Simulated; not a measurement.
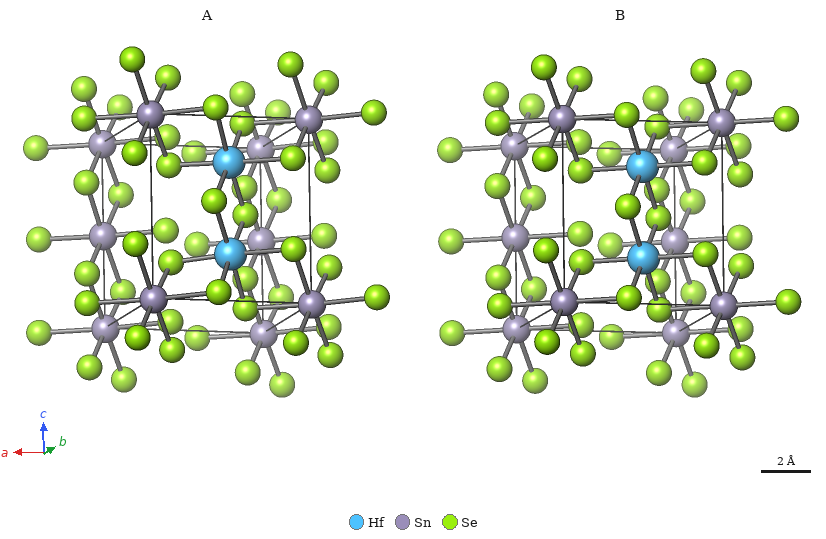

Two geometries of solid HfSnSe4 (a generated structure, set up in P1) (coarse preliminary run), drawn at one scale. One is the start of a relaxation, the other its converged end. The picture is a ball-and-stick view of the cell of the calculation, seen from a free direction.

The calculation used DFT PBE, scalar-relativistic, plane waves, PAW. (plane-wave cutoff 420 eV; k-point mesh 4 × 4 × 4; occupations gaussian; smearing width 0.2 eV; no spin polarisation; cell and atoms relaxed; force threshold 0.025 eV/Å; at most 60 steps)

Which geometry has the lower energy?

Answer. Structure B is the relaxed one. The largest move relative to the cell is that of a Se atom, 0.16 Å along [1 −1 3]. By element the largest moves are Se 0.16 Å, Hf 0.14 Å, Sn 0.11 Å. The drawn cell changes as follows: a 6.694 → 6.747 Å (+0.8 %), b 7.309 → 7.226 Å (−1.1 %), c 7.620 → 7.566 Å (−0.7 %), α 87.4° → 88.8°, β 89.0° → 90.0°; the volume changes by −1.0 %. Some distances before and after: Hf–Se 2.939 → 2.689 Å, Se–Sn 2.931 → 2.730 Å, Hf–Se 2.877 → 2.692 Å, Hf–Se 2.513 → 2.693 Å. Bond angles that change, for instance: Hf–Se–Sn 81.7° → 89.3°, Se–Hf–Se 173.1° → 179.7°, Se–Hf–Se 82.1° → 88.3°. The space group (tolerance 0.01 Å) goes from P1 (No. 1) to P-1 (No. 2). After 4 accepted moves (5 points after the start) the energy has fallen by 58.6 meV per atom. The largest force component goes from 1.7 to 0.0099 eV/Å. Pressure: −0.31 GPa at the start and −0.03 GPa at the end. The SCF was repeated once at an unchanged geometry on a basis and grid sized afresh for the cell, which shifted the energy by less than 0.05 meV per atom at most. The run took 6.2 min on 4 threads of Arm Neoverse V2, with other jobs on the host, peak memory 1.9 GiB.

Limits of the set-up: layers or molecules are held without a dispersion correction, so their spacing is unreliable.
